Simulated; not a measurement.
Single-point calculation, with input and output: PbO$_{2}$

The run: single-point calculation of PbO$_{2}$ (P4₂/mnm, 6 atoms in the cell). Method and program: DFT, PBE, plane waves, PAW, no spin polarisation.

The structure was built on a prototype by a generator; it need not be a known phase. Figures and captions count atoms from 1; the log counts them from 0 in places.

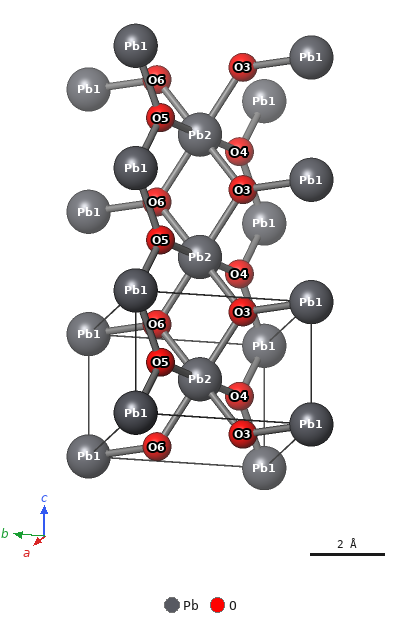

Fig. 1: The input geometry (ball-and-stick view of the cell of the calculation, repeated 1 × 1 × 3, seen at an oblique angle; atoms are numbered from 1 in the order of the input). An atom can appear more than once, as a periodic image. Near neighbours in the periodic cell (some may lie outside the picture): Pb has 6 O at 2.14 to 2.18 Å; O has 3 Pb at 2.14 to 2.18 Å.

### Input file
```yaml
crystal:
  lattice:
    - [4.931169248107, -1.784161024563e-33, 0.0]
    - [-1.784161024563e-33, 4.931169248107, 0.0]
    - [0.0, 0.0, 3.424499380681]
  atoms:
    - { symbol: Pb, position: [-5.717547663689e-20, -3.430528598214e-19, 0.0] }
    - { symbol: Pb, position: [0.5, 0.5, 0.5] }
    - { symbol: O, position: [0.3070318429282, 0.3070318429282, 0.0] }
    - { symbol: O, position: [0.8070318429282, 0.1929681570718, 0.5] }
    - { symbol: O, position: [0.1929681570718, 0.8070318429282, 0.5] }
    - { symbol: O, position: [0.6929681570718, 0.6929681570718, 0.0] }
basis:
  ecutwfc: 420
  ecutrho_ratio: 4
kpoints:
  mp_grid: { grid: [6, 6, 8] }
hamiltonian:
  xc: pbe
scf:
  occupations: { method: gaussian, width: 0.05 }
  mixing: { algorithm: broyden, beta: 0.5, ndim: 2 }
output:
  forces: true
  stress: true
  write_density: true
  write_potential: true
  elf: true
  volumetric_format: npy
```

Machine: 4 threads of Arm Neoverse V2, 24 GiB of memory available, shared host.

Launched with:
```bash
dft run input.yaml --threads 4 --pin off --max-ram 8192MiB --backend cpu --events-out ev --progress --plain --runs-dir out
```

### Log
```
Engine: dft, aarch64-unknown-linux-gnu
Pseudopotentials: kind: paw
Pseudopotential: Pb, paw, valence charge 14, recommended cutoff 420 eV (normal), Pb.paw
Pseudopotential: O, paw, valence charge 6, recommended cutoff 420 eV (normal), O.paw
Functional definition: PBE
  parameter kappa = 0.804
  parameter beta = 0.06672455060314922
  exchange = pbe_x(kappa = kappa, mu = beta*pi^2/3)
  correlation = pbe_c(beta = beta)
Crystal: 6 atoms, lattice volume = 83.272 Å³
Basis set: ecut = 420 eV, 1623 PW (Γ), exchange–correlation on 72×72×48 points (8 copies of the dense FFT grid, shifted against one another)
Bands: 32, of which v1, the nominal top of the filled ones, is band 26 counted from 1 (25 counted from 0)
Symmetry: 16 space group operations
Space group: P42/mnm (ITA 136), of the structure as read, at distance tolerance 4.4e-5 Å
k-points: 50 of 288
Non-local potential: Pb, projectors of the file, l = 0: 2, l = 1: 2, l = 2: 2, l = 3: 2
Non-local potential: O, projectors of the file, l = 0: 2, l = 1: 2, l = 2: 1
PAW form: soft (Blöchl's): semilocal exchange-correlation on the pseudo side does not see the compensation charge
PAW one-centre angular grid: Pb, 590 points (default); XC on 64 Gauss nodes
PAW one-centre angular grid: O, 110 points (default); XC on 64 Gauss nodes
Initial density: superposition of atomic densities (neutral atoms: chi_scale 0, normalization atom), corrected by the library's trained network
Initial wavefunctions: pseudopotential atomic-orbital guess
Functional: x = pbe(κ = 0.804, μ = 0.2195149727645171), c = pbe(β = 0.06672455060314922)
SCF iter   1: F=—  HF=-26077.320332 eV  |F-HF|=—  |Δ(HF+E_count)|=         —  Δρ=3.55e-3  dr2=7.40e-3  ethr=1.77e-3  ⟨swp⟩=6.6  Hψ=7372  notcnv=0  defer=4
preconditioner: auto → Resta (q_TF=auto, 2.522 Å⁻¹)  ε∞=4.2  [insulator: Δε(μ)=0.104 eV  Ē_g=16.396 eV  σ=0.050 eV  W_gap=0.84  n_scr=18 (ndim 2)  ℏωp=29.3 eV  f_vac=0.048  D(μ)=0.11/eV (n_scr^D=0)  ε∞_Penn≈4.2]
SCF iter   2: F=—  HF=-26077.320446 eV  |F-HF|=—  |Δ(HF+E_count)|=   1.14e-4  Δρ=1.58e-3  dr2=1.09e-3  ethr=1.42e-5  ⟨swp⟩=2.0  Hψ=3391  notcnv=0  defer=33  κ⁻¹=1.0e0(r=1)
SCF iter   3: F=—  HF=-26077.320639 eV  |F-HF|=—  |Δ(HF+E_count)|=   1.93e-4  Δρ=7.92e-4  dr2=4.24e-4  ethr=2.10e-6  ⟨swp⟩=2.2  Hψ=2046  notcnv=0  defer=33  κ⁻¹=3.7e-2(r=2)
SCF iter   4: F=—  HF=-26077.320807 eV  |F-HF|=—  |Δ(HF+E_count)|=   1.68e-4  Δρ=2.26e-4  dr2=2.33e-5  ethr=8.15e-7  ⟨swp⟩=2.3  Hψ=2672  notcnv=0  defer=33  κ⁻¹=2.5e-1(r=2)
SCF iter   5: F=—  HF=-26077.320824 eV  |F-HF|=—  |Δ(HF+E_count)|=   1.76e-5  Δρ=1.43e-4  dr2=7.87e-6  ethr=4.48e-8  ⟨swp⟩=2.2  Hψ=1935  notcnv=0  defer=33  κ⁻¹=1.0e-2(r=2)
SCF iter   6: F=—  HF=-26077.320833 eV  |F-HF|=—  |Δ(HF+E_count)|=   8.43e-6  Δρ=2.48e-5  dr2=3.45e-7  ethr=1.51e-8  ⟨swp⟩=2.3  Hψ=2462  notcnv=0  defer=33  κ⁻¹=4.8e-2(r=2)
SCF iter   7: F=-26077.320833 eV  HF=-26077.320833 eV  |F-HF|=7.49e-8  |Δ(HF+E_count)|=   2.11e-7  Δρ=1.19e-5  dr2=7.33e-8  ethr=1.92e-10  ⟨swp⟩=15.7  Hψ=13894  notcnv=0
SCF 1 converged in 7 iterations: F = -26077.320833 eV  dr2 = 7.33e-8
  greatest PAW one-centre occupation: 0.988 electrons in one spin orbital (limit 2), on the Pb atom at site 1 (counted from 0), in its partial waves of l = 2
```

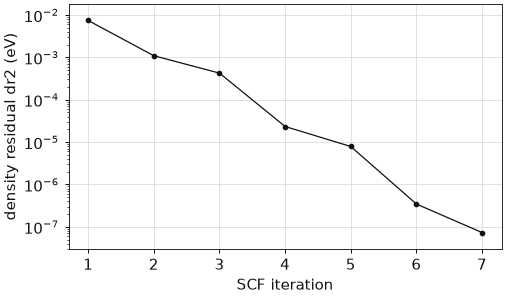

Fig. 2: Convergence of the self-consistent field: density residual dr2 against the SCF iteration. The residual falls at every step.

```
SCF converged after 7 iterations
Stability not checked: this state was not tested for a lower state beside it, because the mixer in use, unlike msr1, does not test its closes by its own steps (another_mixer; see scf.mixing.algorithm and scf.lower_state_search)
Free energy (F): -26077.320833 eV
Harris-Foulkes:  -26077.320833 eV  (|F-HF|=7.49e-8)
Internal energy: -26077.320697 eV  (E = F + TS)
E sigma→0 (E₀):  -26077.320765 eV
Entropy (-TS):   -0.000136 eV (-0.023 meV/atom)
Fermi energy:    8.239855 eV
--- Per-component energies (eV) ---
  E_band       = -71.070345
  E_kinetic    = 1284.295421
  E_local      = -3384.631959  (includes V_loc(G=0)·N_el)
  E_nonlocal   = 904.783668
  E_hartree    = 1303.845960
  E_xc         = -727.022821
  E_vxc        = -630.750391  (∫ρ·V_xc dr)
  E_paw        = -21469.254604  (= ΣΔE_a)
  E_vpaw       = -852.480463  (= ΣTr[D̂ρ^β])
  E_aug_tail   = 0.009660  (compensation charges beyond the density's cutoff)
  E_ewald      = -3989.346021
  E_smearing   = -0.000136  (= −TS)
  E_closure    = -0.000000  (closes the sum)
  Σ components = -26077.320833   (vs F -26077.320833, Δ=0.00e0)
--- Forces (eV/Å), atoms counted from 1 ---
  atom   1  Pb     0.00000000     0.00000000    -0.00000000
  atom   2  Pb    -0.00000000    -0.00000000    -0.00000000
  atom   3  O      0.00231098     0.00231098    -0.00000000
  atom   4  O      0.00231098    -0.00231098     0.00000000
  atom   5  O     -0.00231098     0.00231098    -0.00000000
  atom   6  O     -0.00231098    -0.00231098     0.00000000
  max |Σ_I F_I| component: 8.67e-19 eV/Å
--- Stress (GPa, compression-positive) ---
        8.373615      -0.000000       0.000000
       -0.000000       8.373615       0.000000
        0.000000       0.000000       8.469888
  P = ⅓ Tr σ = 8.4057 GPa (84.057 kbar)
--- Band table (eV; the first three rows and the last of 50) ---
  k-point 0: bands = ["-10.1391", "-10.0197", "-8.3228", "-8.3228", "-7.3485", "-7.1211", "-7.0843", "-7.0843", "-6.9100", "-6.7757", "-6.7492", "-6.7235", "-6.7235", "-4.5467", "0.1311", "4.7561", "4.9246", "4.9246", "6.1165", "6.4453", "6.5327", "7.5502", "7.6032", "7.6032", "7.6130", "7.6130", "8.2809", "12.5702", "14.1098", "14.1098", "18.0133", "18.1207"]
  k-point 1: bands = ["-10.0257", "-9.9393", "-8.6335", "-8.6335", "-7.3140", "-7.0783", "-6.8995", "-6.8170", "-6.8170", "-6.7709", "-6.7509", "-6.6140", "-6.6140", "-4.6722", "0.0531", "4.7596", "4.8698", "5.0404", "5.0404", "6.1801", "6.9547", "7.0730", "7.0730", "7.6957", "7.6957", "8.1772", "8.5171", "12.6887", "14.6665", "14.6665", "17.0167", "19.1575"]
  k-point 2: bands = ["-9.7390", "-9.7314", "-9.0928", "-9.0928", "-7.1945", "-6.9689", "-6.8714", "-6.8256", "-6.8256", "-6.7578", "-6.7560", "-5.9726", "-5.9726", "-5.0626", "-0.0340", "3.2575", "4.8175", "5.2887", "5.2887", "6.2367", "6.2367", "6.3685", "6.5234", "7.6398", "7.6398", "7.8922", "10.0213", "12.8242", "15.9013", "15.9013", "16.4399", "19.2738"]
  k-point 49: bands = ["-9.5626", "-9.5626", "-9.3166", "-9.3166", "-6.8955", "-6.8955", "-6.7852", "-6.7852", "-6.7337", "-6.7337", "-6.2956", "-6.2956", "-5.2186", "-5.2186", "0.2670", "0.2670", "4.2385", "4.2385", "6.2320", "6.2320", "6.4671", "6.4671", "7.5343", "7.5343", "7.6923", "7.6923", "11.1687", "11.1687", "16.6737", "16.6737", "18.0918", "18.0918"]
```

### File rho_z.tsv
```
# z_ang	rho[e/angstrom^3]
# format = dft-planar-average/11
# lattice	4.931169248	-0.000000000	0.000000000
# lattice	-0.000000000	4.931169248	0.000000000
# lattice	0.000000000	0.000000000	3.424499381
# sites	6
# site	82	-0.000000000	-0.000000000	0.000000000
# site	82	2.465584624	2.465584624	1.712249690
# site	8	1.514025982	1.514025982	0.000000000
# site	8	3.979610606	0.951558642	1.712249690
# site	8	0.951558642	3.979610606	1.712249690
# site	8	3.417143266	3.417143266	0.000000000
0.000000	1.039664e0
0.142687	9.715645e-1
0.285375	7.982650e-1
0.428062	5.904147e-1
0.570750	4.169011e-1
0.713437	3.114087e-1
0.856125	2.767792e-1
0.998812	3.114087e-1
1.141500	4.169011e-1
1.284187	5.904147e-1
1.426875	7.982650e-1
1.569562	9.715645e-1
1.712250	1.039664e0
1.854937	9.715645e-1
1.997625	7.982650e-1
2.140312	5.904147e-1
2.283000	4.169011e-1
2.425687	3.114087e-1
2.568375	2.767792e-1
2.711062	3.114087e-1
2.853749	4.169011e-1
2.996437	5.904147e-1
3.139124	7.982650e-1
3.281812	9.715645e-1
```

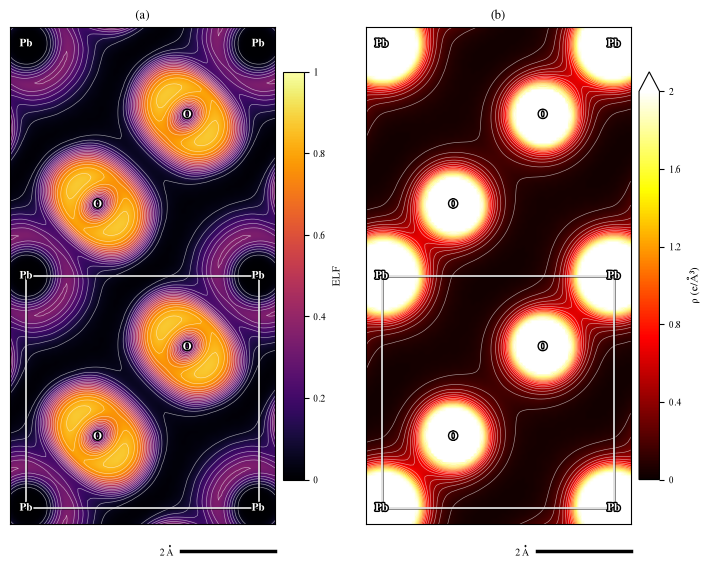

Fig. 3: (a) ELF; (b) valence electron density on the (001) plane of the conventional cell. Pb–O (2.14 Å): ρ is about 0.66 e/Å³ halfway; the ELF peaks at about 0.80 in the valence shell of O, 0.6 Å from its nucleus, and drops to about 0.25 between the two atoms. Away from the nuclei the density in this plane falls to 0.03 e/Å³ at its lowest. In a PAW calculation such maps are meaningful between the atoms, not at the nuclei.

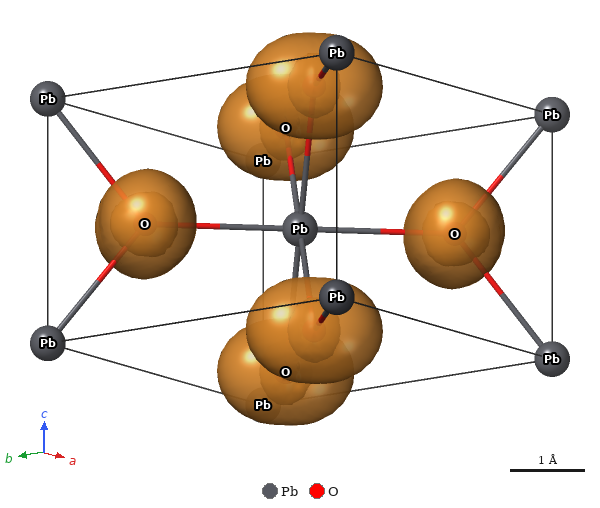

Fig. 4: Isosurface of the electron localisation function at 0.75 (orange), seen at an oblique angle. Only the valence region is drawn (cores and ρ < 0.01 e/Å³ removed). Sticks mark near contacts. The outline is the cell set on symmetry axes. Profiles from the grid: Pb–O (2.14 Å): the ELF peaks at about 0.80 in the valence shell of O, 0.6 Å from its nucleus, and drops to about 0.25 between the two atoms.

### Key numbers

- outcome: converged
- space group (tolerance 0.01 Å): P4₂/mnm (136)
- electrons treated: 52
- free energy: −26077.3208 eV
- Fermi energy: 8.240 eV
- pressure: 8.41 GPa
- largest force (length of the vector): 0.003 eV/Å
- wall time: 2.1 s (CPU time 8.1 s)
- peak memory: 0.43 GiB

Settings chosen away from the usual ones: scf.mixing.algorithm = "broyden", scf.mixing.beta = 0.5, scf.mixing.ndim = 2. Spin–orbit coupling is left out, which matters for Pb. The cell is under a pressure of 8.4 GPa at this level, so it is not at its equilibrium volume.
